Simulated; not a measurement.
System: BeSe.

```cif
data_structure
_symmetry_space_group_name_H-M 'P 1'
_symmetry_Int_Tables_number 1
_cell_length_a 5.1777
_cell_length_b 5.1777
_cell_length_c 5.1777
_cell_angle_alpha 90.000
_cell_angle_beta 90.000
_cell_angle_gamma 90.000
_cell_volume 138.81
loop_
_atom_site_label
_atom_site_type_symbol
_atom_site_fract_x
_atom_site_fract_y
_atom_site_fract_z
_atom_site_occupancy
Be1 Be 0.50000 0.50000 0.00000 1
Be2 Be 0.00000 0.50000 0.50000 1
Be3 Be 0.00000 0.00000 0.00000 1
Be4 Be 0.50000 0.00000 0.50000 1
Se1 Se 0.25000 0.75000 0.25000 1
Se2 Se 0.75000 0.75000 0.75000 1
Se3 Se 0.75000 0.25000 0.25000 1
Se4 Se 0.25000 0.25000 0.75000 1
```

Space group F-43m; built by placing these elements on a known structure type.

These are results of an electronic-structure code, DFT, PAW plane waves, r2SCAN, not measurements.

What will maps of the valence pseudo-density and electron localisation function show?

Be–Se (2.24 Å): ρ at the midpoint is about 0.59 e/Å³; the ELF peaks at about 0.90 between the atoms (a polar covalent bond).
Bader's partition of the density gives Be +1.64 and Se −1.64 e.

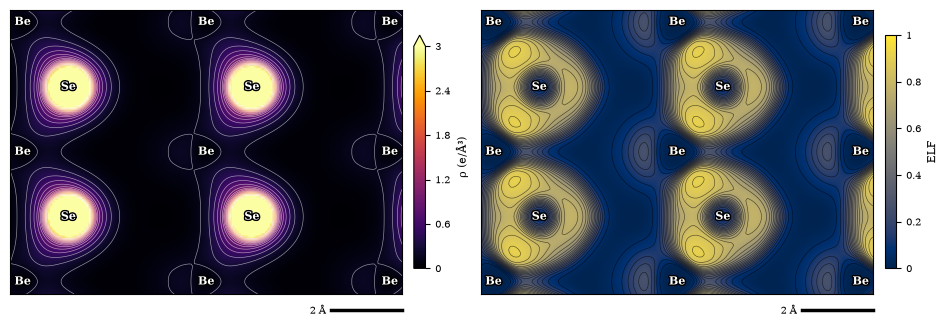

Computed valence pseudo-density and electron localisation function on the (101) plane of the conventional cell, in this order. 

Core electrons are frozen (PAW), and the valence fields are smoothed inside the atomic spheres.

Run time: the run behind this (2 atoms in its input) took 12 s (wall time) on 2 threads of Arm Neoverse V2. Command: `dft run input.yaml --threads 2 --pin off --max-ram 3584MiB --backend cpu --events-out ev --progress --plain --runs-dir out`. The host was shared, so the time is rough. The program was a development build.
